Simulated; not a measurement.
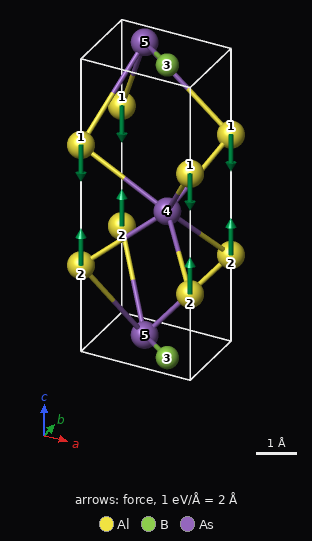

Starting geometry of a crystal of Al2BAs2 (a generated structure, set up in P-6m2) (coarse preliminary run) with the computed forces as green arrows. The picture is a ball-and-stick view of the cell of the calculation, seen slightly off an axis.

Theory: DFT PBE, scalar-relativistic, plane waves, PAW.

The input:
```yaml
crystal:
  lattice:
    - [3.89677597, 0.0, 0.0]
    - [-1.94838798, 3.37470698, 0.0]
    - [0.0, 0.0, 7.62004605]
  atoms:
    - { symbol: Al, position: [0.0, 0.0, 0.70553398] }
    - { symbol: Al, position: [0.0, 0.0, 0.29446602] }
    - { symbol: B, position: [0.66666667, 0.33333333, 0.0] }
    - { symbol: As, position: [0.66666667, 0.33333333, 0.5] }
    - { symbol: As, position: [0.33333333, 0.66666667, 0.0] }
basis:
  ecutwfc: 420
kpoints:
  mp_grid: { grid: [6, 6, 2] }
hamiltonian:
  xc: pbe
scf:
  occupations: { method: gaussian, width: 0.1 }
  lower_state_search: "off"
output:
  forces: true
  stress: true
  eigenvalues: true
relax:
  adjacent_minimum: "off"
  f_tol: 0.04
  max_steps: 70
  cell: { stress_tol: 0.4 }
```

Run as
```bash
dft run input.yaml --threads 1 --pin off --max-ram 2560MiB --backend cpu --events-out ev --progress --plain --runs-dir out
```

Question: What follows when this structure is relaxed?

Answer: It isn't relaxed: the largest force vector, on Al atoms, is 0.48 eV/Å. The atoms end up moving mostly along the starting forces (cosine between the two patterns 1.00). The largest moves relative to the cell, 0.088 Å, are those of Al1 and Al2. Al2 goes along +c. As and B stay in place. Cell: a = b 3.897 → 3.581 Å (−8.1 %), c 7.620 → 7.780 Å (+2.1 %). Volume −13.8 %. Some distances before and after: B3–As5 2.250 → 2.067 Å, Al1–As4 2.741 → 2.561 Å, Al1–As5 3.177 → 3.151 Å. Among the angles between lasting bonds that change: Al1–As4–Al2 69.7° → 72.3°. The space group stays P-6m2 (No. 187). Over 4 accepted moves (6 points after the start) the energy falls by 0.589 eV per cell of the calculation. Largest force component: 0.48 eV/Å at the start, 0.012 eV/Å at the end. Pressure: −8.35 GPa at the start and −0.01 GPa at the end. The line search rejected the trial step at point 3 of the run, counted from 0. The SCF was repeated once at an unchanged geometry on a basis and grid sized afresh for the cell, which shifted the energy by 2.0 meV per cell of the calculation at most.

Limits of the set-up: the k-point mesh may be coarse for a cell with partly filled bands.

Run time: the PBE cell relaxation behind this (5 atoms in its input) took 51 s on one thread of AMD EPYC 7571, with a peak memory of 0.39 GiB. The host was shared with other jobs. The program was a development build.
